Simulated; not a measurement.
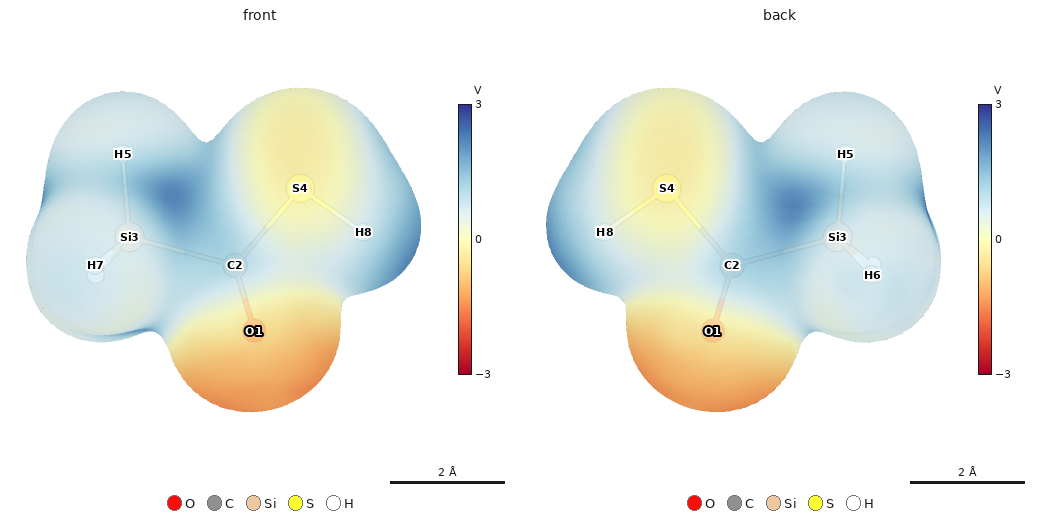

Figure. CH4OSSi (SMILES O=C([SiH3])S). The molecular electrostatic potential painted on the density surface at 0.004 e/bohr³, seen from the front and from behind; the colour scale runs from red (negative) to blue (positive).

Geometry: PBE0-D4/def2-TZVP.

All numbers below come from an electronic-structure code, RKS PBE0-D4/def2-TZVPP.

```xyz
8

O    -0.4191   -0.6362    1.6473
C    -0.2566   -0.5129    0.4635
Si    0.5227    1.0833   -0.2843
S    -0.7071   -1.7663   -0.7254
H     0.6052    0.9647   -1.7611
H    -0.3475    2.2175    0.1062
H     1.8725    1.2290    0.3098
H    -1.1780   -2.6362    0.1881
```

Q: Which sites attract a positive test charge, and which a negative one?

A: A positive charge is drawn to the negative regions and a negative charge to the positive ones. The most negative region (about −1.4 V, or −32 kcal/mol for a unit charge) lies over O1, the most positive (about +2.2 V, or +51 kcal/mol for a unit charge) over Si3. O1 is a likely acceptor of a hydrogen bond.

Cost: the PBE0-D4/def2-TZVPP single point behind this (8 atoms in its input) took 3.4 s (wall time) on 2 threads of Arm Neoverse V1. Launch command: `dft run in.yaml --threads 2 --pin off --events-out ev --progress --plain --max-ram 4352MiB`. The host was shared, and the program was a development build.
